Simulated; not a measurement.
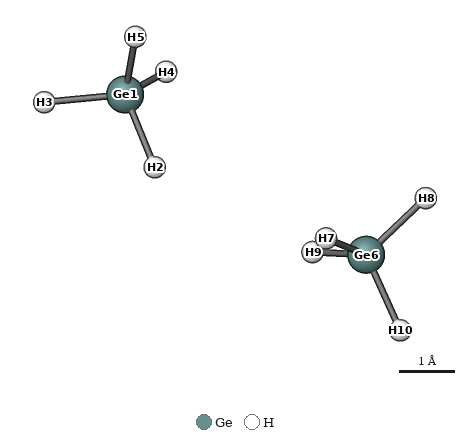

Fig. 1: The structure as given in the input (ball-and-stick view, seen at a tilt; atoms are numbered from 1 in the order of the input). Sticks mark near contacts. Bond lengths as drawn: Ge–H 1.53 Å.

## Run report: Ge$_{2}$H$_{8}$, single-point calculation

System: Ge$_{2}$H$_{8}$.
Method: BHLYP/def2-TZVP, RKS, dispersion D3(BJ)-ATM.

Input
```yaml
crystal:
  periodic: [false, false, false]
  atoms:
    - {symbol: Ge, position_ang: [0.000100, 0.000080, -0.000020]}
    - {symbol: H, position_ang: [1.148100, -0.756320, 0.680580]}
    - {symbol: H, position_ang: [-1.238800, -0.030020, 0.904180]}
    - {symbol: H, position_ang: [-0.329200, -0.669120, -1.340620]}
    - {symbol: H, position_ang: [0.419800, 1.455380, -0.244120]}
    - {symbol: Ge, position_ang: [5.737720, -1.373810, 0.046390]}
    - {symbol: H, position_ang: [5.862170, -0.153050, 0.967010]}
    - {symbol: H, position_ang: [6.067670, -0.963190, -1.394400]}
    - {symbol: H, position_ang: [4.304040, -1.916290, 0.107650]}
    - {symbol: H, position_ang: [6.716670, -2.462450, 0.504810]}
basis:
  gaussian:
    orbitals: def2-TZVP
hamiltonian:
  xc: {name: BHLYP}
  dispersion: d3bjatm
```

Machine: 1 thread of Intel Xeon @ 2.70GHz, 189 GiB of memory available, shared host.

Launch command:
```bash
dft run input.yaml --threads 1 --pin off --max-ram 2610MiB --events-out events.jsonl --progress --plain --runs-dir runs
```

What the program printed
```
Functional definition: BHLYP
  name "BHLYP"
  parameter a = 0.5
  exchange = (1 - a)*b88_x + a*exact_x
  correlation = lyp_c
1272 factors; their error is unknown
mean field evaluation 1: about -113163.3924 eV, gradient 1.6e1 eV
mean field evaluation 2: about -113163.5863 eV, gradient 1.2e1 eV
mean field evaluation 4: about -113163.6660 eV, gradient 3.4e-1 eV
mean field evaluation 8: about -113164.7800 eV, gradient 3.0e-1 eV
mean field -113164.78009988 eV, -4158.7289628275 hartree, gradient 1.8e-5 eV, S^2 0.000000; 0 other end points of the search recorded, 0 dependent functions left out
reference -113164.78033234 eV, -4158.7289713703 hartree; 36, 36 occupied and 108, 108 virtual orbitals, 1272 factors
Total energy: -113164.93033119 eV, -4158.7344837266 hartree
```

Summary

| quantity | value |
| --- | --- |
| outcome | converged |
| total energy | −4158.734484 hartree |
| SCF energy | −4158.728971 hartree |
| dispersion energy | −0.005512 hartree |
| basis functions | 144 |
| SCF solution under orbital rotations | stable |
| wall time | 6 s |
| peak memory | 0.29 GiB |
